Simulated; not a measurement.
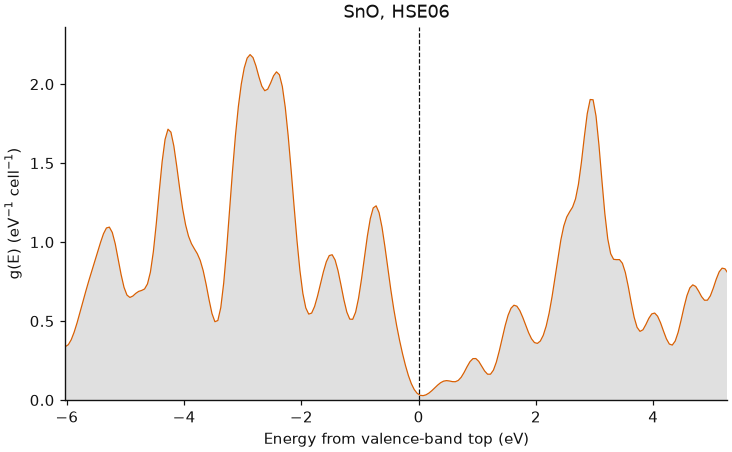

Density of states. Energies are counted from the top of the valence band. The curve is built from the levels of the k mesh with Gaussians 0.4 eV wide, which also blur the band edges.

This input was run:

```
crystal:
  lattice:
    - [3.1227513509, 0.0193445689, 0.0193445689]
    - [0.0193445689, 3.1227513509, 0.0193445689]
    - [0.0193445689, 0.0193445689, 3.1227513509]
  atoms:
    - { symbol: Sn, position: [0.0, 0.0, 0.0] }
    - { symbol: O, position: [0.5, 0.5, 0.5] }
kpoints:
  mp_grid: { grid: [6, 6, 6] }
  band_path:
    path:
      - [0.0, 0.0, 0.0]
      - [0.0, 0.5, 0.0]
      - [0.5, 0.5, 0.0]
      - [0.5, 0.5, 0.5]
      - [0.0, 0.125, -0.5]
    npoints: 1
hamiltonian:
  xc: hse06
scf:
  occupations: { method: fermi_dirac, width: 0.02 }
  n_extra_bands: 4
output:
  forces: true
  stress: true
  eigenvalues: true
```

Launched with:
```bash
dft run input.yaml --threads 4 --pin off --max-ram 3686MiB --backend cpu --events-out ev --progress --plain --runs-dir out
```

Q: Metal or insulator, going by the density of states?

A: There is a gap; over the k points computed it is 0.27 eV (indirect; the smallest direct gap is 0.40 eV).

The HSE06 single point behind this (2 atoms in its input) took 77 s (wall time) on 4 threads (processor not recorded). The program was a development build.
